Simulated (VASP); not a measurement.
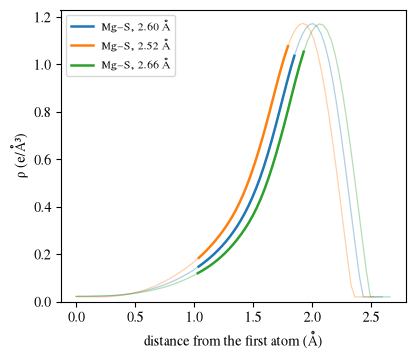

Figure 1: MgS (slab). Valence electron density along straight lines between neighbouring atoms. Thin, pale parts lie inside the atomic spheres.

All numbers below come from Kohn-Sham DFT of a periodic cell, PBE, VASP PAW PBE potentials, recommended in VASP.

The density is the valence pseudo-density of a PAW calculation; it isn't the true density close to the nuclei.

Input

```
SYSTEM = MgS
PREC = Accurate
ENCUT = 230
EDIFF = 1E-6
ISMEAR = 0
SIGMA = 0.03
LREAL = .False.
LASPH = .True.
NELM = 100
ALGO = Normal
ISIF = 2
LWAVE = .False.
LCHARG = .True.
LDIPOL = .True.
IDIPOL = 3
DIPOL = 0.5 0.5 0.500
GGA = PE
LVHAR = .True.
LVACPOTAV = .True.
KPAR = 2
```

Run with:

```sh
cat potpaw_PBE.64/Mg/POTCAR potpaw_PBE.64/S/POTCAR > POTCAR
mpirun -np 2 vasp_std > vasp.out
```

Compare the contacts.

Mg–S (2.60 Å): the density is about 0.27 e/Å³ at the midpoint.
Mg–S (2.52 Å): ρ at the midpoint is about 0.31 e/Å³.
Mg–S (2.66 Å): the density is about 0.24 e/Å³ at the midpoint.

Timing: the VASP run behind this took 16 s (wall time) on 2 MPI ranks of AMD EPYC 7R43 (Zen 3). The host was shared, so the time is rough.
